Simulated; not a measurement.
## Geometry relaxation, with input and output: C18H3B (part 3 of 3)

Continued. System: C18H3B (slab, 22 atoms in the cell). Method: DFT PBE, scalar-relativistic, plane waves, PAW, PAW set soft_1, no spin polarisation; cutoff 420 eV, 2×2×1 k-mesh, Fermi–Dirac smearing of 0.05 eV. It belongs to a series of runs on one base structure; here: end point B relaxed.

Geometry of the input (Å; fractional positions):
```
7.3980  0.0000  0.0000
-3.6990  6.4069  0.0000
0.0000  0.0000  12.0000
C  0.0000  0.0000  0.0833
C  0.2222  0.1111  0.0833
C  0.0000  0.3333  0.0833
C  0.2222  0.4444  0.0833
C  0.0000  0.6667  0.0833
C  0.2222  0.7778  0.0833
C  0.3333  0.0000  0.0833
C  0.5556  0.1111  0.0833
C  0.3333  0.3333  0.0833
C  0.5556  0.4444  0.0833
C  0.3333  0.6667  0.0833
C  0.5556  0.7778  0.0833
C  0.6667  0.0000  0.0833
C  0.8889  0.1111  0.0833
C  0.6667  0.3333  0.0833
C  0.8889  0.4444  0.0833
C  0.6667  0.6667  0.0833
C  0.8889  0.7778  0.0833
B  0.9444  0.8889  0.2050
H  1.2593  1.2963  0.1650
H  1.0352  0.7939  0.2365
H  1.0394  1.0746  0.2365
```

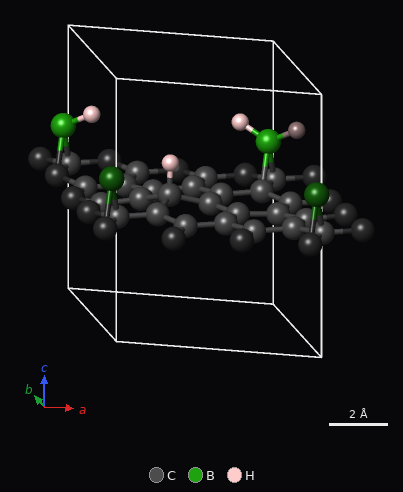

The geometry at step 10 of the log (ball-and-stick view of the cell of the calculation, with the vacuum cut short, seen slightly off an axis; neighbours outside the cell are drawn fainter).

### Trajectory as extended XYZ, continued
```
22
Lattice="7.3980 0.0000 0.0000 -3.6990 6.4069 0.0000 0.0000 0.0000 12.0000" Properties=species:S:1:pos:R:3:forces:R:3 step=5 energy=-4716.84006
C    -0.0003   -0.0035    0.9033   -0.2991  -0.1579   0.2596
C     1.2338    0.6605    0.9672    0.0441   0.0960   0.5947
C    -1.2474    2.1253    0.8156    0.0393   0.0067  -0.0649
C    -0.0451    2.8448    0.8904    0.3077  -0.1916   0.1153
C    -2.4569    4.2436    0.8506   -0.2912   0.0489   0.0601
C    -1.2403    4.9567    0.7961    0.1172   0.1589  -0.0242
C     2.4769   -0.0255    0.8774   -0.2205  -0.0700  -0.0238
C     3.6845    0.6985    0.9153    0.0943  -0.0265  -0.1019
C     1.2133    2.1225    1.2934   -0.2730  -0.0189   0.3465
C     2.4807    2.8520    1.0141   -0.0931  -0.1249   0.0203
C    -0.0146    4.2462    0.8507   -0.0536  -0.0704  -0.0400
C     1.2164    4.9659    0.9416    0.0066   0.0469  -0.0424
C     4.9313   -0.0158    0.8913   -0.1902  -0.0701  -0.0273
C     6.1338    0.7029    0.8437    0.2259   0.0541   0.0000
C     3.6838    2.1296    0.9278    0.0268   0.0196  -0.0918
C     4.9205    2.8387    0.8315   -0.0189  -0.0094  -0.0859
C     2.4418    4.2435    1.0032    0.1152   0.0534   0.0426
C     3.6860    4.9635    1.0628    0.2855  -0.0476  -0.1747
B     3.9485    5.8442    2.6122   -0.4214   0.8049   0.1246
H     4.8362    8.5212    2.4184    0.1611   0.1893  -0.1976
H     4.8754    5.3221    3.1511    0.1404   0.1647  -0.1776
H     3.1889    6.5829    3.2593    0.2964  -0.8567  -0.5030
22
Lattice="7.3980 0.0000 0.0000 -3.6990 6.4069 0.0000 0.0000 0.0000 12.0000" Properties=species:S:1:pos:R:3:forces:R:3 step=6 energy=-4717.02721
C    -0.0081   -0.0006    0.9204   -0.1297  -0.1516   0.1351
C     1.2270    0.6603    1.0459   -0.0451   0.1051   0.2257
C    -1.2457    2.1277    0.8083    0.0662  -0.0157  -0.0503
C    -0.0424    2.8452    0.9133    0.1232  -0.1168   0.0324
C    -2.4586    4.2454    0.8353   -0.2141  -0.0310   0.0354
C    -1.2413    4.9615    0.8009    0.0994   0.0713  -0.0315
C     2.4686   -0.0244    0.9049   -0.0253  -0.0312  -0.0906
C     3.6791    0.6989    0.9031    0.0829  -0.0167  -0.0240
C     1.2114    2.1307    1.3425   -0.1693  -0.0487   0.2666
C     2.4780    2.8522    1.0174   -0.0580  -0.0894  -0.0253
C    -0.0158    4.2473    0.8557    0.0090  -0.0594  -0.0155
C     1.2160    4.9682    0.9377    0.0135   0.0277  -0.0087
C     4.9261   -0.0153    0.8753   -0.1050   0.0141  -0.0124
C     6.1320    0.7066    0.8377    0.0514  -0.0091   0.0323
C     3.6799    2.1302    0.9019    0.0665   0.0256  -0.0219
C     4.9191    2.8394    0.7956   -0.0578   0.0361   0.0302
C     2.4432    4.2449    0.9957    0.0520   0.0145   0.0578
C     3.6889    4.9617    1.0459    0.2429   0.0272  -0.1476
B     3.9653    5.8447    2.5881   -0.3623   0.4359  -0.1289
H     4.8574    8.5666    2.4645    0.1062   0.1780  -0.1118
H     4.9524    5.4304    3.0878    0.2157  -0.0356  -0.0203
H     3.1147    6.3982    3.2394    0.0373  -0.3294  -0.1282
22
Lattice="7.3980 0.0000 0.0000 -3.6990 6.4069 0.0000 0.0000 0.0000 12.0000" Properties=species:S:1:pos:R:3:forces:R:3 step=7 energy=-4717.08732
C    -0.0087    0.0058    0.9314    0.0365  -0.1331   0.1470
C     1.2261    0.6691    1.0862    0.0731   0.0301  -0.0053
C    -1.2381    2.1324    0.8068    0.0300  -0.0623   0.0200
C    -0.0344    2.8478    0.9254    0.0250  -0.0092   0.0138
C    -2.4531    4.2498    0.8147   -0.0746   0.0372   0.0676
C    -1.2340    4.9702    0.7910    0.0455  -0.0345  -0.0215
C     2.4683   -0.0169    0.9068   -0.0447   0.0175  -0.0025
C     3.6819    0.7034    0.9005    0.0882   0.0175  -0.0183
C     1.2142    2.1411    1.3817   -0.0403  -0.0489   0.0714
C     2.4821    2.8544    1.0201   -0.0104   0.0031   0.0040
C    -0.0086    4.2499    0.8543    0.0010   0.0260  -0.0008
C     1.2230    4.9723    0.9368    0.0050   0.0394   0.0030
C     4.9273   -0.0113    0.8718   -0.0500   0.0123   0.0093
C     6.1345    0.7122    0.8457   -0.0682   0.0364  -0.0484
C     3.6853    2.1347    0.8948    0.0336  -0.0106  -0.0164
C     4.9247    2.8437    0.7810   -0.0595   0.0158   0.0233
C     2.4528    4.2483    0.9896    0.0181   0.0295  -0.0204
C     3.7007    4.9657    1.0147   -0.0002  -0.0130  -0.0657
B     3.9463    5.8421    2.5732   -0.1719   0.0205  -0.0677
H     4.8767    8.6098    2.4990    0.0566   0.1072  -0.0346
H     4.9612    5.4723    3.0633    0.0719  -0.0141  -0.0196
H     3.0190    6.2230    3.2282    0.0344  -0.0660  -0.0383
22
Lattice="7.3980 0.0000 0.0000 -3.6990 6.4069 0.0000 0.0000 0.0000 12.0000" Properties=species:S:1:pos:R:3:forces:R:3 step=8 energy=-4717.10430
C     0.0055    0.0143    0.9698    0.0084   0.2094  -0.0902
C     1.2450    0.6897    1.0765   -0.1350  -0.0960  -0.0337
C    -1.2269    2.1428    0.8224   -0.0987   0.1411  -0.0022
C    -0.0254    2.8619    0.9386    0.0279   0.0192  -0.0165
C    -2.4471    4.2647    0.8263    0.0809  -0.0680  -0.1989
C    -1.2256    4.9845    0.7974   -0.0916   0.0575   0.0219
C     2.4764    0.0016    0.9037    0.0128   0.0484  -0.0362
C     3.6960    0.7224    0.8886   -0.1446   0.0438   0.0501
C     1.2258    2.1559    1.3891    0.0772   0.0163  -0.1287
C     2.4892    2.8706    1.0063   -0.0353  -0.0541  -0.0261
C    -0.0021    4.2665    0.8605   -0.0040  -0.0972   0.0301
C     1.2273    4.9916    0.9312    0.0017  -0.0177  -0.0115
C     4.9331    0.0061    0.8704    0.1185  -0.0343  -0.0337
C     6.1447    0.7249    0.8543    0.1058  -0.0194   0.1744
C     3.6961    2.1519    0.8814   -0.1127  -0.0329   0.0558
C     4.9327    2.8591    0.7905    0.1648  -0.0862  -0.0575
C     2.4549    4.2636    0.9665    0.0787  -0.0626  -0.0311
C     3.7042    4.9742    0.9843    0.0702   0.0200   0.1653
B     3.8832    5.7371    2.5724   -0.0912   0.1169   0.0973
H     4.9039    8.6407    2.5036    0.0328  -0.0362   0.0619
H     4.9221    5.4364    3.0648    0.0221   0.0379   0.0002
H     2.9342    6.0591    3.2185   -0.0889  -0.1053   0.0105
22
Lattice="7.3980 0.0000 0.0000 -3.6990 6.4069 0.0000 0.0000 0.0000 12.0000" Properties=species:S:1:pos:R:3:forces:R:3 step=9 energy=-4717.12954
C     0.0154    0.0241    0.9983   -0.0376   0.1030  -0.0108
C     1.2567    0.7033    1.0680   -0.0620  -0.0999  -0.0932
C    -1.2159    2.1527    0.8334   -0.1049   0.1779  -0.0217
C    -0.0142    2.8723    0.9443    0.0119   0.0206  -0.0355
C    -2.4374    4.2743    0.8131    0.0486  -0.0438  -0.0868
C    -1.2167    4.9956    0.7945   -0.0926   0.0250   0.0378
C     2.4818    0.0145    0.8967   -0.0266   0.0708  -0.0008
C     3.7057    0.7342    0.8854   -0.0910   0.0190   0.0484
C     1.2401    2.1658    1.3844    0.0813   0.0468  -0.1646
C     2.4985    2.8787    0.9874   -0.0463   0.0048  -0.0321
C     0.0072    4.2768    0.8620   -0.0136  -0.0516   0.0015
C     1.2368    5.0026    0.9260   -0.0024  -0.0099  -0.0159
C     4.9419    0.0170    0.8746    0.0778  -0.0542  -0.0237
C     6.1552    0.7361    0.8757    0.1322  -0.0690   0.1836
C     3.7062    2.1612    0.8710   -0.0618  -0.0161   0.0340
C     4.9442    2.8676    0.7832    0.1223  -0.0912  -0.0377
C     2.4647    4.2716    0.9469    0.0659  -0.0780  -0.0211
C     3.7139    4.9806    0.9689    0.0578   0.1197   0.2287
B     3.8217    5.6847    2.5924    0.0458   0.0151  -0.0105
H     4.9327    8.6546    2.4987    0.0119  -0.0842   0.1085
H     4.8822    5.4570    3.0933   -0.0986   0.0491  -0.0336
H     2.8265    5.8943    3.2185   -0.0185  -0.0540  -0.0534
22
Lattice="7.3980 0.0000 0.0000 -3.6990 6.4069 0.0000 0.0000 0.0000 12.0000" Properties=species:S:1:pos:R:3:forces:R:3 step=10 energy=-4717.13928
C     0.0256    0.0344    1.0282   -0.0653   0.1023  -0.1788
C     1.2681    0.7163    1.0437   -0.0187  -0.0704  -0.0290
C    -1.2056    2.1645    0.8515   -0.0257   0.0704   0.0090
C    -0.0025    2.8835    0.9468    0.0331  -0.0161  -0.0175
C    -2.4271    4.2837    0.8111    0.0129  -0.0209  -0.0001
C    -1.2091    5.0062    0.7996    0.0031  -0.0104   0.0037
C     2.4869    0.0275    0.8900   -0.0261   0.0134   0.0132
C     3.7153    0.7449    0.8934    0.0263  -0.0040   0.0033
C     1.2565    2.1735    1.3679   -0.0048   0.0523  -0.0992
C     2.5091    2.8867    0.9684   -0.0552   0.0832  -0.0070
C     0.0166    4.2869    0.8647   -0.0166   0.0255  -0.0224
C     1.2477    5.0120    0.9255   -0.0152   0.0048  -0.0184
C     4.9528    0.0260    0.8930   -0.0494  -0.0426  -0.0043
C     6.1674    0.7465    0.9172    0.0945  -0.0235   0.0345
C     3.7173    2.1695    0.8700    0.0443  -0.0158  -0.0083
C     4.9569    2.8750    0.7858   -0.0089  -0.0352   0.0055
C     2.4771    4.2788    0.9361    0.0054  -0.0734  -0.0582
C     3.7254    4.9891    0.9730   -0.0114   0.0210  -0.0140
B     3.7600    5.6417    2.5842    0.0740  -0.0404   0.4056
H     4.9625    8.6454    2.4864   -0.0146  -0.0826   0.0820
H     4.8308    5.4871    3.1057   -0.2318   0.0582   0.0013
H     2.7156    5.7407    3.1748    0.2497   0.0032  -0.1017
22
Lattice="7.3980 0.0000 0.0000 -3.6990 6.4069 0.0000 0.0000 0.0000 12.0000" Properties=species:S:1:pos:R:3:forces:R:3 step=11 energy=-4717.14783
C     0.0208    0.0338    1.0170    0.0663  -0.0143  -0.0036
C     1.2632    0.7108    1.0297    0.0695   0.0336  -0.1205
C    -1.2097    2.1661    0.8514    0.0624  -0.1352  -0.0038
C    -0.0038    2.8818    0.9304   -0.0291   0.0126   0.0608
C    -2.4302    4.2805    0.8282    0.0208   0.0432  -0.0468
C    -1.2125    5.0029    0.8046   -0.0150   0.0077  -0.0158
C     2.4831    0.0246    0.8886   -0.0045  -0.0388  -0.0162
C     3.7134    0.7415    0.8939   -0.0503   0.0562   0.0043
C     1.2518    2.1688    1.3479   -0.0140   0.0059   0.0339
C     2.5027    2.8880    0.9578    0.0838  -0.1891   0.0319
C     0.0135    4.2861    0.8523    0.0486  -0.0453   0.0326
C     1.2455    5.0094    0.9176   -0.0287  -0.0229  -0.0317
C     4.9497    0.0212    0.8964    0.0838   0.0799  -0.0198
C     6.1677    0.7445    0.9202   -0.1264   0.0479  -0.0134
C     3.7154    2.1661    0.8691   -0.0679  -0.0068   0.0322
C     4.9529    2.8712    0.7941   -0.0161   0.0486   0.0060
C     2.4742    4.2747    0.9261    0.0248   0.1126   0.0812
C     3.7235    4.9888    0.9915   -0.0657  -0.0615   0.0181
B     3.7843    5.6611    2.6049   -0.0992  -0.0612  -0.0030
H     4.9502    8.6020    2.4735    0.0143   0.0864  -0.0422
H     4.8428    5.5303    3.1337    0.0216   0.0219   0.0080
H     2.7485    5.7653    3.1883    0.0216   0.0186   0.0042
22
Lattice="7.3980 0.0000 0.0000 -3.6990 6.4069 0.0000 0.0000 0.0000 12.0000" Properties=species:S:1:pos:R:3:forces:R:3 step=12 energy=-4717.14598 accepted=F
C     0.0243    0.0328    1.0046   -0.0876   0.0305  -0.0259
C     1.2664    0.7124    0.9964   -0.0655   0.0082   0.1839
C    -1.2082    2.1610    0.8511   -0.0455   0.1347   0.0358
C    -0.0045    2.8798    0.9457    0.0230  -0.0184  -0.0719
C    -2.4287    4.2802    0.8221   -0.0480  -0.0290   0.0324
C    -1.2115    5.0004    0.7942    0.0616  -0.0156   0.0066
C     2.4847    0.0216    0.8677    0.0000   0.0677   0.0095
C     3.7132    0.7407    0.8874    0.0360  -0.0451  -0.0081
C     1.2530    2.1656    1.3505    0.0311  -0.0956   0.0020
C     2.5088    2.8810    0.9795   -0.1332   0.2992  -0.0235
C     0.0160    4.2819    0.8646   -0.1142   0.0551  -0.0524
C     1.2456    5.0068    0.9258    0.0561   0.0758   0.0335
C     4.9510    0.0224    0.8898   -0.0689  -0.1033   0.0232
C     6.1656    0.7437    0.9127    0.1577  -0.0916   0.0184
C     3.7156    2.1649    0.8796    0.0728  -0.0409  -0.0245
C     4.9539    2.8719    0.7997    0.0475  -0.0496  -0.0129
C     2.4760    4.2753    0.9564   -0.0568  -0.2089  -0.1237
C     3.7223    4.9867    0.9967    0.1118   0.0632  -0.0099
B     3.7731    5.6551    2.6001    0.0393   0.0635   0.0285
H     4.9518    8.6038    2.4747   -0.0091  -0.0756  -0.0128
H     4.8350    5.5440    3.1302   -0.0020  -0.0046   0.0033
H     2.7440    5.7876    3.1875   -0.0066  -0.0202  -0.0108
22
Lattice="7.3980 0.0000 0.0000 -3.6990 6.4069 0.0000 0.0000 0.0000 12.0000" Properties=species:S:1:pos:R:3:forces:R:3 step=13 energy=-4717.15163
C     0.0233    0.0330    1.0136    0.0009   0.0054  -0.0163
C     1.2658    0.7118    1.0161   -0.0047   0.0018  -0.0004
C    -1.2079    2.1634    0.8530    0.0013  -0.0031  -0.0007
C    -0.0033    2.8807    0.9368   -0.0020   0.0044   0.0043
C    -2.4288    4.2805    0.8248    0.0046   0.0025  -0.0031
C    -1.2112    5.0020    0.7990   -0.0009  -0.0029  -0.0004
C     2.4845    0.0238    0.8792   -0.0070   0.0011  -0.0035
C     3.7142    0.7414    0.8908   -0.0047   0.0060   0.0009
C     1.2535    2.1673    1.3486    0.0028  -0.0132   0.0134
C     2.5058    2.8851    0.9654    0.0006   0.0030   0.0007
C     0.0150    4.2843    0.8558   -0.0038  -0.0062   0.0012
C     1.2462    5.0085    0.9189    0.0012   0.0043  -0.0039
C     4.9512    0.0217    0.8931    0.0024  -0.0011  -0.0029
C     6.1678    0.7437    0.9183    0.0083  -0.0076   0.0070
C     3.7163    2.1655    0.8735   -0.0001  -0.0074   0.0025
C     4.9544    2.8713    0.7967    0.0051   0.0031   0.0019
C     2.4754    4.2745    0.9362   -0.0051  -0.0096   0.0001
C     3.7237    4.9874    0.9930    0.0028   0.0104   0.0327
B     3.7739    5.6543    2.6054   -0.0043   0.0190  -0.0091
H     4.9533    8.6054    2.4730    0.0004   0.0070  -0.0141
H     4.8348    5.5441    3.1374   -0.0038  -0.0079  -0.0037
H     2.7396    5.7700    3.1882    0.0058  -0.0089  -0.0068
22
Lattice="7.3980 0.0000 0.0000 -3.6990 6.4069 0.0000 0.0000 0.0000 12.0000" Properties=species:S:1:pos:R:3:forces:R:3 step=14 energy=-4717.15165
C     0.0232    0.0332    1.0107   -0.0037   0.0017   0.0044
C     1.2655    0.7118    1.0151    0.0014   0.0044   0.0064
C    -1.2080    2.1631    0.8532   -0.0056   0.0082   0.0016
C    -0.0036    2.8806    0.9379    0.0025   0.0013  -0.0038
C    -2.4288    4.2805    0.8259   -0.0073  -0.0036  -0.0018
C    -1.2114    5.0018    0.7986    0.0041   0.0003   0.0008
C     2.4843    0.0236    0.8782   -0.0001   0.0025   0.0029
C     3.7139    0.7414    0.8909    0.0003  -0.0011  -0.0004
C     1.2532    2.1669    1.3492    0.0016  -0.0066   0.0059
C     2.5059    2.8848    0.9676   -0.0050   0.0179  -0.0006
C     0.0149    4.2840    0.8563   -0.0057   0.0016  -0.0029
C     1.2460    5.0083    0.9189    0.0030   0.0054   0.0037
C     4.9512    0.0216    0.8923   -0.0035  -0.0065   0.0005
C     6.1677    0.7435    0.9171    0.0033  -0.0040   0.0004
C     3.7162    2.1654    0.8754    0.0055  -0.0026  -0.0018
C     4.9544    2.8714    0.7983    0.0033  -0.0008  -0.0001
C     2.4753    4.2744    0.9388    0.0014  -0.0112  -0.0101
C     3.7236    4.9876    0.9954    0.0055  -0.0054  -0.0125
B     3.7751    5.6589    2.6031   -0.0009  -0.0201   0.0074
H     4.9526    8.6061    2.4731    0.0004  -0.0033  -0.0057
H     4.8346    5.5396    3.1350    0.0054   0.0126   0.0019
H     2.7414    5.7712    3.1861   -0.0059   0.0094   0.0039
```

### Summary

| quantity | value |
| --- | --- |
| outcome | converged |
| electrons treated | 78 |
| free energy | −4717.1516 eV |
| Fermi energy | −0.759 eV |
| final volume | 568.78 Å³ |
| largest force (length of the vector) at the end | 0.021 eV/Å |
| hardware | 1 thread of Arm Neoverse V1, 24 GiB of memory available, shared host |
| wall time | 2.3 min |
| peak memory | 0.69 GiB |

The program warns: the exchange-correlation potential is rough where the density is thin. The k-point mesh may be coarse for a cell of this size, so the results may not be converged.
